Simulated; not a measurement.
# KNi3: what a guessed cell relaxes into, part 2 of 4

Where does this trial cell of KNi3 go when cell and atoms are let free?

DFT PBE, scalar-relativistic, plane waves, PAW. The steps go on from the part before.

**3. A loose first relaxation**

File input.yaml:

```yaml
crystal:
  lattice:
    - [3.37387342, 0.0, 0.0]
    - [-1.68693671, 2.92186009, 0.0]
    - [0.0, 0.0, 10.30423377]
  atoms:
    - { symbol: K, position: [0.0, 0.0, 0.0] }
    - { symbol: Ni, position: [0.66666667, 0.33333333, 0.69684066], spin: 2.0 }
    - { symbol: Ni, position: [0.33333333, 0.66666667, 0.30315934], spin: 2.0 }
    - { symbol: Ni, position: [0.0, 0.0, 0.5], spin: 2.0 }
basis:
  ecutwfc: 420
kpoints:
  mp_grid: { grid: [6, 6, 2] }
hamiltonian:
  xc: pbe
scf:
  occupations: { method: gaussian, width: 0.1 }
  lower_state_search: "off"
output:
  forces: true
  stress: true
  eigenvalues: true
  populations: true
magnetization:
  spin_polarized: true
relax:
  adjacent_minimum: "off"
  f_tol: 0.04
  max_steps: 70
  cell: { stress_tol: 0.4 }
```

The run is started by

```sh
> dft run input.yaml --threads 1 --pin off --max-ram 2560MiB --backend cpu --events-out ev --progress --plain --runs-dir out
```

Output:

```text
Warning: RAYON_NUM_THREADS=1 ignored (pool sized by the plan → 1); use --threads N
Engine: dft, x86_64-unknown-linux-gnu
Pseudopotentials: kind: paw
Pseudopotential: K, paw, valence charge 9, recommended cutoff 420 eV (normal), K.paw
Pseudopotential: Ni, paw, valence charge 18, recommended cutoff 420 eV (normal), Ni.paw
Functional definition: PBE
  parameter kappa = 0.804
  parameter beta = 0.06672455060314922
  exchange = pbe_x(kappa = kappa, mu = beta*pi^2/3)
  correlation = pbe_c(beta = beta)
Crystal: 4 atoms, lattice volume = 101.579 Å³
Basis set: ecut = 420 eV, 1979 PW (Γ), exchange–correlation on 48×48×144 points (8 copies of the dense FFT grid, shifted against one another)
Bands: 42, of which v1, the nominal top of the filled ones, is band 32 counted from 1 (31 counted from 0)
Symmetry: 12 space group operations
Space group: P-3m1 (ITA 164), of the structure as read, at distance tolerance 4.7e-5 Å
Magnetic group: BNS 164.85 (UNI 1315), of the structure as read, at distance tolerance 4.7e-5 Å
k-points: 14 of 72
Non-local potential: K, projectors of the file, l = 0: 3, l = 1: 2, l = 2: 2
Non-local potential: Ni, projectors of the file, l = 0: 3, l = 1: 2, l = 2: 3, l = 3: 1
PAW form: soft (Blöchl's): semilocal exchange-correlation on the pseudo side does not see the compensation charge
PAW one-centre angular grid: K, 110 points (default); XC on 64 Gauss nodes
PAW one-centre angular grid: Ni, 590 points (default); XC on 64 Gauss nodes
Initial density: superposition of atomic densities (chi_scale 0.1, normalization cell, long waves 1 % of neutral atoms (reshape's long-wave potential 1.01 eV rms, cloud 3.27 Å wide))
Starting moments: Σ|m| = 6 μB on 3 of 4 sites
Initial wavefunctions: pseudopotential atomic-orbital guess
Functional: x = pbe(κ = 0.804, μ = 0.2195149727645171), c = pbe(β = 0.06672455060314922)
SCF iter   1: F=—  HF=-19056.277203 eV  |F-HF|=—  |Δ(HF+E_count)|=         —  Δρ=3.01e-1 (↑6.10e-2 ↓3.01e-1)  dr2=2.27e2  dr2_m=1.92e1  M=5.140 μB ∫|m|=5.339 μB  β_m=0.30  ethr=3.10e-3  ⟨swp⟩=8.8  Hψ=5421  notcnv=0
preconditioner: auto → Kerker (q_TF=auto, 2.519 Å⁻¹)  [metal: Δε(μ)=0.035 eV  Ē_g=7.154 eV  σ=0.100 eV  W_gap=0.20  n_scr=38 (ndim 8)  ℏωp=22.4 eV  f_vac=0.016  D(μ)=4.10/eV (n_scr^D=38)]
spin=Collinear: Kerker preconditioning applied to the charge; magnetization (m = ρ↑ − ρ↓) channel mixes plain (no charge-response kernel on spin).
SCF iter   2: F=—  HF=-19069.554040 eV  |F-HF|=—  |Δ(HF+E_count)|=    1.33e1  Δρ=3.74e-1 (↑1.01e-1 ↓3.74e-1)  dr2=1.92e2  dr2_m=1.98e1  M=5.436 μB ∫|m|=5.851 μB  β_m=0.30  ethr=3.10e-3  ⟨swp⟩=3.8  Hψ=3196  notcnv=0  defer=90
Mixer restart at iter 2: flushing history
spin-set hold released at iteration 2 (the charge has settled, or the pull on large starting moments outlasts its swing): the magnetisation degrees of freedom join the quasi-Newton model from the next iteration; the mixer history was flushed
SCF iter   3: F=—  HF=-19068.029716 eV  |F-HF|=—  |Δ(HF+E_count)|=    1.52e0  Δρ=3.93e-1 (↑8.92e-2 ↓3.93e-1)  dr2=2.46e2  dr2_m=2.25e1  M=4.248 μB ∫|m|=4.483 μB  β_m=0.22  ethr=3.10e-3  ⟨swp⟩=4.2  Hψ=3577  notcnv=0  defer=81
SCF iter   4: F=—  HF=-19053.634674 eV  |F-HF|=—  |Δ(HF+E_count)|=    1.44e1  Δρ=2.01e-1 (↑2.44e-2 ↓2.01e-1)  dr2=2.94e1  dr2_m=9.73e0  M=2.018 μB ∫|m|=2.550 μB  β_m=0.41  ethr=3.10e-3  ⟨swp⟩=3.7  Hψ=3109  notcnv=0  defer=109
SCF iter   5: F=—  HF=-19051.880216 eV  |F-HF|=—  |Δ(HF+E_count)|=    1.75e0  Δρ=1.04e-1 (↑4.43e-2 ↓1.04e-1)  dr2=1.27e1  dr2_m=2.89e0  M=3.283 μB ∫|m|=3.792 μB  β_m=0.57  ethr=3.10e-3  ⟨swp⟩=2.4  Hψ=2512  notcnv=0  defer=93
SCF iter   6: F=—  HF=-19052.394927 eV  |F-HF|=—  |Δ(HF+E_count)|=   5.15e-1  Δρ=1.20e-1 (↑1.31e-2 ↓1.20e-1)  dr2=1.45e1  dr2_m=2.99e0  M=2.025 μB ∫|m|=2.555 μB  β_m=0.53  ethr=3.10e-3  ⟨swp⟩=2.7  Hψ=2209  notcnv=0  defer=85
SCF iter   7: F=—  HF=-19052.271034 eV  |F-HF|=—  |Δ(HF+E_count)|=   1.24e-1  Δρ=1.40e-1 (↑1.63e-2 ↓1.40e-1)  dr2=2.56e1  dr2_m=3.59e0  M=2.243 μB ∫|m|=2.860 μB  β_m=0.76  ethr=3.10e-3  ⟨swp⟩=2.1  Hψ=1655  notcnv=0  defer=86
SCF iter   8: F=—  HF=-19051.779354 eV  |F-HF|=—  |Δ(HF+E_count)|=   4.92e-1  Δρ=8.18e-2 (↑9.43e-3 ↓8.18e-2)  dr2=8.05e0  dr2_m=1.35e0  M=2.226 μB ∫|m|=2.934 μB  β_m=0.70  ethr=3.10e-3  ⟨swp⟩=2.4  Hψ=1733  notcnv=0  defer=91
SCF iter   9: F=—  HF=-19051.713476 eV  |F-HF|=—  |Δ(HF+E_count)|=   6.59e-2  Δρ=6.63e-2 (↑1.09e-2 ↓6.63e-2)  dr2=5.43e0  dr2_m=8.23e-1  M=2.252 μB ∫|m|=2.949 μB  β_m=0.85  ethr=3.10e-3  ⟨swp⟩=1.7  Hψ=1312  notcnv=0  defer=88
SCF iter  10: F=—  HF=-19051.723299 eV  |F-HF|=—  |Δ(HF+E_count)|=   9.82e-3  Δρ=8.24e-2 (↑8.61e-3 ↓8.24e-2)  dr2=9.59e0  dr2_m=1.28e0  M=2.209 μB ∫|m|=2.826 μB  β_m=0.53  ethr=3.10e-3  ⟨swp⟩=2.1  Hψ=1356  notcnv=0  defer=88
SCF iter  11: F=—  HF=-19051.573567 eV  |F-HF|=—  |Δ(HF+E_count)|=   1.50e-1  Δρ=2.51e-2 (↑4.41e-3 ↓2.51e-2)  dr2=1.06e0  dr2_m=1.02e-1  M=2.125 μB ∫|m|=2.759 μB  β_m=0.70  ethr=3.10e-3  ⟨swp⟩=1.0  Hψ=1338  notcnv=0  defer=90
SCF iter  12: F=—  HF=-19051.555221 eV  |F-HF|=—  |Δ(HF+E_count)|=   1.83e-2  Δρ=6.56e-3 (↑2.00e-3 ↓6.56e-3)  dr2=8.99e-2  dr2_m=7.71e-3  M=2.083 μB ∫|m|=2.711 μB  β_m=0.75  ethr=1.69e-3  ⟨swp⟩=1.1  Hψ=1097  notcnv=0  defer=90
SCF iter  13: F=—  HF=-19051.559838 eV  |F-HF|=—  |Δ(HF+E_count)|=   4.62e-3  Δρ=1.18e-2 (↑1.74e-3 ↓1.18e-2)  dr2=2.20e-1  dr2_m=2.42e-2  M=2.087 μB ∫|m|=2.716 μB  β_m=0.75  ethr=1.43e-4  ⟨swp⟩=1.1  Hψ=1110  notcnv=0  defer=90
SCF iter  14: F=—  HF=-19051.559454 eV  |F-HF|=—  |Δ(HF+E_count)|=   3.83e-4  Δρ=5.22e-3 (↑1.12e-3 ↓5.22e-3)  dr2=3.93e-2  dr2_m=4.33e-3  M=2.060 μB ∫|m|=2.687 μB  β_m=0.64  ethr=1.43e-4  ⟨swp⟩=1.7  Hψ=1230  notcnv=0  defer=90
SCF iter  15: F=—  HF=-19051.559054 eV  |F-HF|=—  |Δ(HF+E_count)|=   4.00e-4  Δρ=1.90e-3 (↑4.75e-4 ↓1.90e-3)  dr2=3.37e-3  dr2_m=6.35e-4  M=2.072 μB ∫|m|=2.703 μB  β_m=0.76  ethr=6.24e-5  ⟨swp⟩=1.1  Hψ=1151  notcnv=0  defer=90
SCF iter  16: F=—  HF=-19051.561889 eV  |F-HF|=—  |Δ(HF+E_count)|=   2.83e-3  Δρ=8.92e-3 (↑1.68e-3 ↓8.92e-3)  dr2=1.14e-1  dr2_m=1.29e-2  M=2.057 μB ∫|m|=2.688 μB  β_m=0.76  ethr=5.36e-6  ⟨swp⟩=2.1  Hψ=1998  notcnv=0  defer=90
SCF iter  17: F=—  HF=-19051.560246 eV  |F-HF|=—  |Δ(HF+E_count)|=   1.64e-3  Δρ=2.87e-3 (↑1.39e-3 ↓2.87e-3)  dr2=1.29e-2  dr2_m=9.02e-4  M=2.055 μB ∫|m|=2.685 μB  β_m=0.53  ethr=5.36e-6  ⟨swp⟩=2.0  Hψ=1575  notcnv=0  defer=90
SCF iter  18: F=—  HF=-19051.559474 eV  |F-HF|=—  |Δ(HF+E_count)|=   7.73e-4  Δρ=1.51e-3 (↑6.38e-4 ↓1.51e-3)  dr2=3.26e-3  dr2_m=3.28e-4  M=2.061 μB ∫|m|=2.696 μB  β_m=0.76  ethr=5.36e-6  ⟨swp⟩=2.0  Hψ=1412  notcnv=0  defer=92
SCF iter  19: F=—  HF=-19051.559325 eV  |F-HF|=—  |Δ(HF+E_count)|=   1.49e-4  Δρ=2.60e-4 (↑2.00e-4 ↓2.60e-4)  dr2=1.27e-4  dr2_m=5.33e-6  M=2.065 μB ∫|m|=2.704 μB  β_m=0.76  ethr=5.17e-6  ⟨swp⟩=1.0  Hψ=1090  notcnv=0  defer=92
SCF iter  20: F=—  HF=-19051.559335 eV  |F-HF|=—  |Δ(HF+E_count)|=   9.69e-6  Δρ=1.60e-4 (↑1.26e-5 ↓1.60e-4)  dr2=2.21e-5  dr2_m=6.10e-6  M=2.067 μB ∫|m|=2.707 μB  β_m=0.88  ethr=2.01e-7  ⟨swp⟩=2.0  Hψ=1457  notcnv=0  defer=92
SCF iter  21: F=—  HF=-19051.559336 eV  |F-HF|=—  |Δ(HF+E_count)|=   1.24e-6  Δρ=4.18e-4 (↑5.62e-5 ↓4.18e-4)  dr2=2.00e-4  dr2_m=3.27e-5  M=2.067 μB ∫|m|=2.709 μB  β_m=0.88  ethr=3.51e-8  ⟨swp⟩=1.4  Hψ=1144  notcnv=0  defer=92
SCF iter  22: F=—  HF=-19051.559332 eV  |F-HF|=—  |Δ(HF+E_count)|=   4.72e-6  Δρ=5.94e-5 (↑1.53e-5 ↓5.94e-5)  dr2=3.80e-6  dr2_m=6.62e-7  M=2.067 μB ∫|m|=2.709 μB  β_m=0.76  ethr=3.51e-8  ⟨swp⟩=1.6  Hψ=1170  notcnv=0  defer=92
SCF iter  23: F=—  HF=-19051.559331 eV  |F-HF|=—  |Δ(HF+E_count)|=   9.03e-8  Δρ=5.07e-5 (↑9.41e-6 ↓5.07e-5)  dr2=3.76e-6  dr2_m=4.39e-7  M=2.067 μB ∫|m|=2.709 μB  β_m=0.61  ethr=6.03e-9  ⟨swp⟩=1.1  Hψ=1079  notcnv=0  defer=92
SCF iter  24: F=—  HF=-19051.559331 eV  |F-HF|=—  |Δ(HF+E_count)|=   3.27e-8  Δρ=3.81e-5 (↑7.15e-6 ↓3.81e-5)  dr2=2.24e-6  dr2_m=2.32e-7  M=2.067 μB ∫|m|=2.709 μB  β_m=0.57  ethr=5.96e-9  ⟨swp⟩=1.0  Hψ=1077  notcnv=0  defer=92
SCF iter  25: F=—  HF=-19051.559331 eV  |F-HF|=—  |Δ(HF+E_count)|=   3.54e-8  Δρ=1.70e-5 (↑2.68e-6 ↓1.70e-5)  dr2=3.23e-7  dr2_m=6.12e-8  M=2.067 μB ∫|m|=2.709 μB  β_m=0.53  ethr=3.56e-9  ⟨swp⟩=1.0  Hψ=1077  notcnv=0  defer=92
SCF iter  26: F=—  HF=-19051.559331 eV  |F-HF|=—  |Δ(HF+E_count)|=   4.94e-9  Δρ=1.69e-5 (↑4.12e-6 ↓1.69e-5)  dr2=3.61e-7  dr2_m=5.10e-8  M=2.067 μB ∫|m|=2.709 μB  β_m=0.47  ethr=5.12e-10  ⟨swp⟩=1.0  Hψ=1077  notcnv=0  defer=92
iter 27 did not close the SCF: its close was put off until two iterations running show no level that it waits for move by more than its bar (scf_convergence_deferred on its scf_iter line)
SCF iter  27: F=-19051.559331 eV  HF=-19051.559331 eV  |F-HF|=6.19e-8  |Δ(HF+E_count)|=   9.43e-9  Δρ=7.43e-6 (↑1.04e-6 ↓7.43e-6)  dr2=6.77e-8  dr2_m=1.08e-8  M=2.067 μB ∫|m|=2.709 μB  β_m=0.73  ethr=1.59e-10  ⟨swp⟩=8.8  Hψ=5005  notcnv=0
iter 28 did not close the SCF: its close was put off until two iterations running show no level that it waits for move by more than its bar (scf_convergence_deferred on its scf_iter line)
SCF iter  28: F=-19051.559331 eV  HF=-19051.559331 eV  |F-HF|=5.73e-9  |Δ(HF+E_count)|=   1.21e-9  Δρ=2.03e-6 (↑3.81e-7 ↓2.03e-6)  dr2=6.45e-9  dr2_m=6.89e-10  M=2.067 μB ∫|m|=2.708 μB  β_m=0.74  ethr=1.07e-10  ⟨swp⟩=1.6  Hψ=2720  notcnv=0
SCF iter  29: F=-19051.559331 eV  HF=-19051.559331 eV  |F-HF|=7.32e-9  |Δ(HF+E_count)|=  3.64e-11  Δρ=2.31e-6 (↑3.31e-7 ↓2.31e-6)  dr2=7.71e-9  dr2_m=9.41e-10  M=2.067 μB ∫|m|=2.708 μB  ethr=1.02e-11  ⟨swp⟩=1.1  Hψ=2377  notcnv=0
SCF 1 converged in 29 iterations: F = -19051.559331 eV  dr2 = 7.71e-9
relax step   1: F+E_penalty+E_count = -19051.55933137 eV  Δ(F+E_penalty+E_count) = +0.000e0 eV  max|allowed force component| = 1.101e0 eV/Å  Δτ_max = 0.0000 Å  P = -11.723 GPa  Ω = 101.579 Å³  (29 SCF iters, dr2 threshold 1.00e-7 eV, accepted)
[... from here on, the SCF cycles and remarks between the steps are left out ...]
relax step   2: F+E_penalty+E_count = -19052.73531561 eV  Δ(F+E_penalty+E_count) = -1.176e0 eV  max|allowed force component| = 8.484e-1 eV/Å  Δτ_max = 0.1008 Å  P = -11.026 GPa  Ω = 88.189 Å³  energy of the carried Pulay correction = +1.949e-3 eV  (18 SCF iters, dr2 threshold 4.00e-7 eV, accepted)
relax step   3: F+E_penalty+E_count = -19053.50301759 eV  Δ(F+E_penalty+E_count) = -7.677e-1 eV  max|allowed force component| = 8.391e-2 eV/Å  Δτ_max = 0.0942 Å  P = -6.510 GPa  Ω = 76.602 Å³  energy of the carried Pulay correction = +3.873e-3 eV  (15 SCF iters, dr2 threshold 4.00e-7 eV, accepted)
relax step   4: F+E_penalty+E_count = -19053.76479186 eV  Δ(F+E_penalty+E_count) = -2.618e-1 eV  max|allowed force component| = 5.828e-1 eV/Å  Δτ_max = 0.0588 Å  P = -1.176 GPa  Ω = 67.020 Å³  energy of the carried Pulay correction = +5.664e-3 eV  (25 SCF iters, dr2 threshold 4.00e-7 eV, accepted)
relax step   5: F+E_penalty+E_count = -19054.01001698 eV  Δ(F+E_penalty+E_count) = -2.452e-1 eV  max|allowed force component| = 2.674e-1 eV/Å  Δτ_max = 0.1749 Å  P = +2.062 GPa  Ω = 59.322 Å³  energy of the carried Pulay correction = +7.256e-3 eV  (17 SCF iters, dr2 threshold 4.00e-7 eV, accepted)
relax step   6: F+E_penalty+E_count = -19054.14551830 eV  Δ(F+E_penalty+E_count) = -1.355e-1 eV  max|allowed force component| = 7.403e-2 eV/Å  Δτ_max = 0.0925 Å  P = +4.398 GPa  Ω = 55.350 Å³  energy of the carried Pulay correction = +8.137e-3 eV  (18 SCF iters, dr2 threshold 4.00e-7 eV, accepted)
relax step   7: F+E_penalty+E_count = -19054.17084158 eV  Δ(F+E_penalty+E_count) = -2.532e-2 eV  max|allowed force component| = 1.285e-2 eV/Å  Δτ_max = 0.0634 Å  P = -2.357 GPa  Ω = 60.279 Å³  energy of the carried Pulay correction = +7.050e-3 eV  (18 SCF iters, dr2 threshold 4.00e-7 eV, accepted)
relax step   8: F+E_penalty+E_count = -19054.18587538 eV  Δ(F+E_penalty+E_count) = -1.503e-2 eV  max|allowed force component| = 1.376e-3 eV/Å  Δτ_max = 0.0194 Å  P = -0.117 GPa  Ω = 58.405 Å³  energy of the carried Pulay correction = +7.455e-3 eV  (14 SCF iters, dr2 threshold 4.00e-7 eV, accepted)
relax step   9: F+E_penalty+E_count = -19054.17967943 eV  Δ(F+E_penalty+E_count) = +6.196e-3 eV  max|allowed force component| = 2.808e-3 eV/Å  Δτ_max = 0.0000 Å  P = -0.133 GPa  Ω = 58.405 Å³  stress off target by 1.42e-1 GPa  SCF on the basis re-selected at this cell (its energy is not comparable with the rows above)  (9 SCF iters)
basis re-selected at this cell: Δ(F+E_penalty+E_count) = +6.196e-3 eV, ΔP = -0.016 GPa vs the last step (what re-selecting the basis moved, of the pressure what is left beyond the Pulay correction that the steps carried, after the strain that the cell walked since its last selection, with what the two solves' SCF thresholds leave and, on support functions, any second-order correction that the steps lacked; it is no measure of the basis error at this ecutwfc). The dense FFT grid was sized anew with the basis: this SCF ran on 18×18×64 points, the steps before it on 24×24×72, so part of this shift can come from that change (see relax.cell in the input reference). This SCF's stress stands 1.42e-1 GPa from its target on what of the cell is left free (relax.cell.stress_tol is 4.00e-1 GPa) and its largest allowed force component is 2.81e-3 eV/Å (relax.f_tol is 4.00e-2 eV/Å): within both
SCF converged after 9 iterations
Magnetization: 1.4079 μB (32.2040 up, 30.7960 down)
Absolute magnetization: 1.9268 μB (∫|ρ↑−ρ↓|, with the PAW one-centre terms)
Spin contamination: 0.0592 ħ² per cell (⟨S²⟩ above its minimum at these occupations)
Per-site moments (μB) at R_I (Å): [(-0.032482760846384864, 1.1089174928374717), (0.4758188534435313, 1.0171061803426404), (0.47581885344353175, 1.01710618034264), (0.6991297653091845, 1.01710618034264)]
Free energy (F): -19054.179679 eV
Harris-Foulkes:  -19054.179679 eV  (|F-HF|=1.56e-9)
Internal energy: -19054.158774 eV  (E = F + TS)
E sigma→0 (E₀):  -19054.169226 eV
Entropy (-TS):   -0.020906 eV (-5.226 meV/atom)
Fermi energy:    13.655360 eV
--- Per-component energies (eV) ---
  E_band       = -1115.215752
  E_kinetic    = 1102.657322
  E_local      = -16573.580518  (includes V_loc(G=0)·N_el)
  E_nonlocal   = 1928.101160
  E_hartree    = 7268.318173
  E_xc         = -387.610007
  E_vxc        = -490.331249  (∫ρ·V_xc dr)
  E_paw        = -5678.688421  (= ΣΔE_a)
  E_vpaw       = -1618.698762  (= ΣTr[D̂ρ^β])
  E_aug_tail   = 0.001795  (compensation charges beyond the density's cutoff)
  E_ewald      = -6713.358278
  E_smearing   = -0.020906  (= −TS)
  E_closure    = 0.000000  (closes the sum)
  Σ components = -19054.179679   (vs F -19054.179679, Δ=0.00e0)
--- Forces (eV/Å), atoms counted from 1 ---
  atom   1  K      0.00000000     0.00000000     0.00000000
  atom   2  Ni    -0.00000000    -0.00000000     0.00280821
  atom   3  Ni     0.00000000     0.00000000    -0.00280821
  atom   4  Ni    -0.00000000     0.00000000     0.00000000
  max |Σ_I F_I| component: 2.31e-18 eV/Å
--- Stress (GPa, compression-positive) ---
       -0.142179      -0.000000      -0.000000
       -0.000000      -0.142179       0.000000
       -0.000000       0.000000      -0.114310
  P = ⅓ Tr σ = -0.1329 GPa (-1.329 kbar)
--- Band table (eV; the first three rows and the last of 28) ---
  k-point 0 ↑: bands = ["-89.7632", "-89.3811", "-89.3806", "-50.3104", "-50.0339", "-50.0339", "-49.7711", "-49.7711", "-49.7700", "-49.7700", "-49.6979", "-49.6883", "-20.1209", "-3.1137", "-1.0069", "-1.0069", "6.0520", "8.2486", "9.4106", "11.4879", "11.4879", "11.5207", "11.7040", "11.7040", "11.9544", "12.0418", "12.0418", "12.0485", "12.6732", "12.6732", "12.7479", "12.7479", "13.1611", "13.1611", "14.7772", "15.5581", "18.9916", "18.9916", "20.8822", "23.2592", "23.2592", "25.0835"]
[... 3 lines left out ...]
--- Relaxed structure (8 steps of the walk, 8 accepted, 1 SCFs on fresh bases) ---
  F+E_penalty+E_count = -19054.17967943 eV   max|allowed force component| = 2.808e-3 eV/Å   (the final SCF, on the basis selected at the relaxed cell)
  cell:  # Å, volume = 58.4055 Å³
    - [2.6882848311211434, 4.6420881268188706e-35, -1.2870258805432946e-16]
    - [-1.3441424155605717, 2.3281229563592696, 6.435129402716473e-17]
    - [-3.9307389140697497e-16, 3.4026050388218676e-33, 9.331949056146382]
  atoms:
    - { symbol: K, position: [-8.783177071148853e-34, -2.294992402051978e-34, 6.734022207560252e-19] }
    - { symbol: Ni, position: [0.6666666666666667, 0.33333333333333337, 0.705308363333479] }
    - { symbol: Ni, position: [0.33333333333333337, 0.6666666666666667, 0.2946916366665211] }
    - { symbol: Ni, position: [0.0, -2.507841360806237e-34, 0.5] }
--- Löwdin populations: 4 sites ---
  site symbol       q [e]    m [muB]
     0      K      8.3559    -0.0139
     1     Ni     17.9405     0.4593
     2     Ni     17.9405     0.4593
     3     Ni     17.7800     0.6699
  spilling = 0.015606 (of n_electrons = 63.000000)
```

Run time: 49 s. Hardware: 1 thread of Intel Xeon 6975P-C (Granite Rapids), shared host; peak memory 0.47 GiB.

The steps of the relaxation:

| step | E - E(step 1) (eV/cell) | largest force component (eV/Å) | pressure (GPa) | volume (Å³) |
| --- | --- | --- | --- | --- |
| 1 | 0.0000 | 1.1013 | -11.72 | 101.58 |
| 2 | -1.1760 | 0.8484 | -11.03 | 88.19 |
| 3 | -1.9437 | 0.0839 | -6.51 | 76.60 |
| 4 | -2.2055 | 0.5828 | -1.18 | 67.02 |
| 5 | -2.4507 | 0.2674 | 2.06 | 59.32 |
| 6 | -2.5862 | 0.0740 | 4.40 | 55.35 |
| 7 | -2.6115 | 0.0128 | -2.36 | 60.28 |
| 8 | -2.6265 | 0.0014 | -0.12 | 58.41 |
| 9 | -2.6203 | 0.0028 | -0.13 | 58.41 |

Step 1 is the start. Step 9 repeats the geometry before it on a plane-wave basis chosen anew for that cell, so its energy need not be comparable with the rows above.

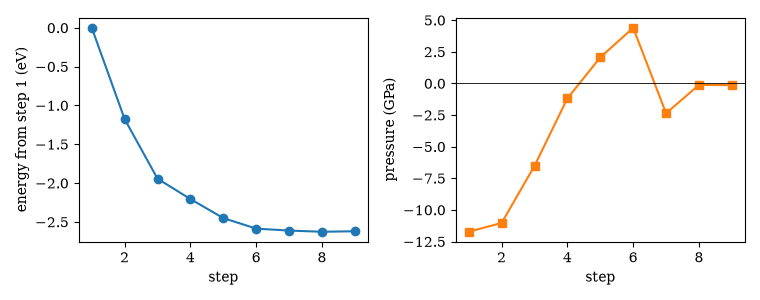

Energy and pressure along the relaxation.

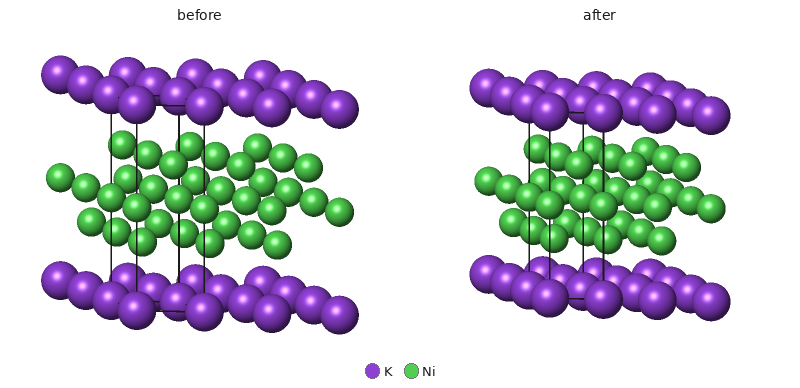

The structure before (left) and after (right) the relaxation, drawn at the same scale.

|  | before | after | change |
| --- | --- | --- | --- |
| a (Å) | 3.374 | 2.688 | -20.3 % |
| b (Å) | 3.374 | 2.688 | -20.3 % |
| c (Å) | 10.304 | 9.332 | -9.4 % |
| volume (Å³/atom) | 25.39 | 14.60 | -42.5 % |
| shortest distance (Å) | 2.812 | 2.466 | -12.3 % |
| space group (0.01 Å) | P-3m1 | P-3m1 | same |

Forces and stress were held to the start's 12 operations: a distortion of lower symmetry was not tested.

By site:

```
atom  moment in the atom's sphere (μB)  Löwdin electrons
  K1                             -0.03              8.36
 Ni2                              0.48             17.94
 Ni3                              0.48             17.94
 Ni4                              0.70             17.78
```

The Löwdin counts miss 0.98 of the 63 electrons, which the atomic orbitals do not span, so they are no charges.

(Continued in part 3 of 4.)
